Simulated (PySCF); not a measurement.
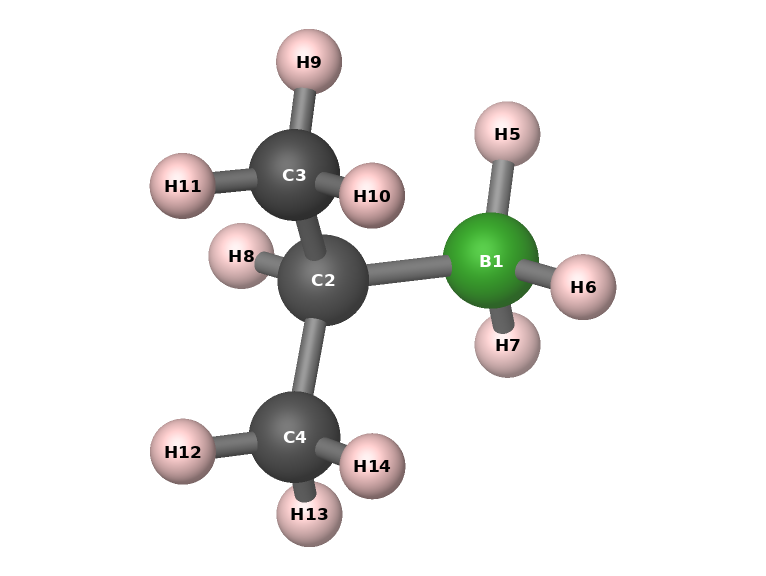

Charge −1, singlet. Computed geometry: GFN2-xTB optimisation. No frequency run is at hand to confirm it as a minimum. Level of theory: B3LYP/pcJ-1 indirect spin-spin coupling, non-relativistic, gas phase (PySCF 2.14.0). Isotopes: 11B, 13C, 1H.

Give the spin–spin coupling constants of these pairs, with the number of bonds between them: B1/C2, B1/H5, B1/H6, B1/H7, B1/H8, B1/H10, B1/H14, B1/H13, B1/H12, B1/H11, B1/H9.

```
   pair  bonds apart  J (Hz)
 B1, C2            1    42.6
 B1, H5            1    85.5
 B1, H6            1    87.1
 B1, H7            1    85.5
 B1, H8            2    −3.8
B1, H10            3     2.4
B1, H14            3     2.4
B1, H13            3     1.6
B1, H12            3     7.8
B1, H11            3     7.8
 B1, H9            3     1.6
```

The geometry is semi-empirical. Around B such bond lengths and angles can be off by a tenth of an ångström or more and by several degrees, and values that hang on the shape move with them.

Time and hardware: the B3LYP/pcJ-1 indirect spin-spin coupling run behind this (14 atoms in its input) needed 24 s (wall time) on one thread of Intel Xeon Platinum 8375C, with a peak memory of 0.96 GiB. The host was shared with other jobs.
